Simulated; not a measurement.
# Simulated scanning tunnelling microscopy of two layers of 1T-ZrSSe

Constant-current images of two layers of 1T-ZrSSe, simulated with r²SCAN-D4, 18 × 18 k-points in the plane, at a sample bias of −3 V and +3 V. Heights count from the topmost atom.

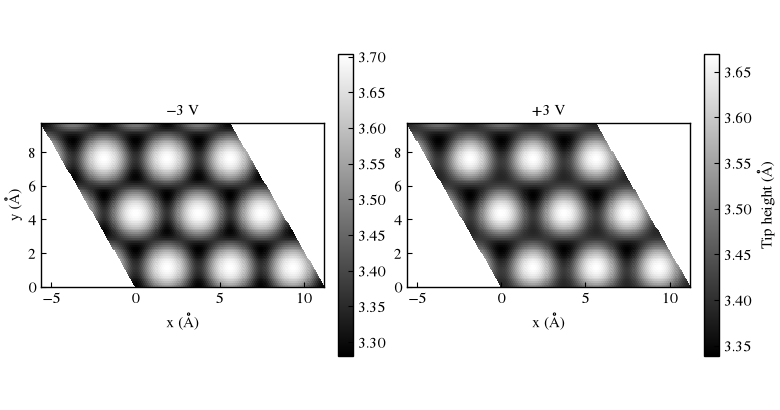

At −3 V, where electrons tunnel out of filled states of the sample, the tip stands highest over an S atom of the outermost layer, and its height varies by 0.42 Å. At +3 V, where electrons tunnel into empty states of the sample, the tip stands highest over an S atom of the outermost layer, and its height varies by 0.33 Å. Both polarities show the maximum at the same kind of site. The images rest on the density of states at the tip's centre (Tersoff–Hamann), without a real tip's shape or forces. Whether such a sheet can be made isn't tested here.

Cost of the run (SCF and DOS, r2SCAN-D4, ZrSeS, 6 atoms, k-mesh 18×18×1, cutoff 500 eV): 3 min of wall time on 4 threads of Arm Neoverse N1, shared host.
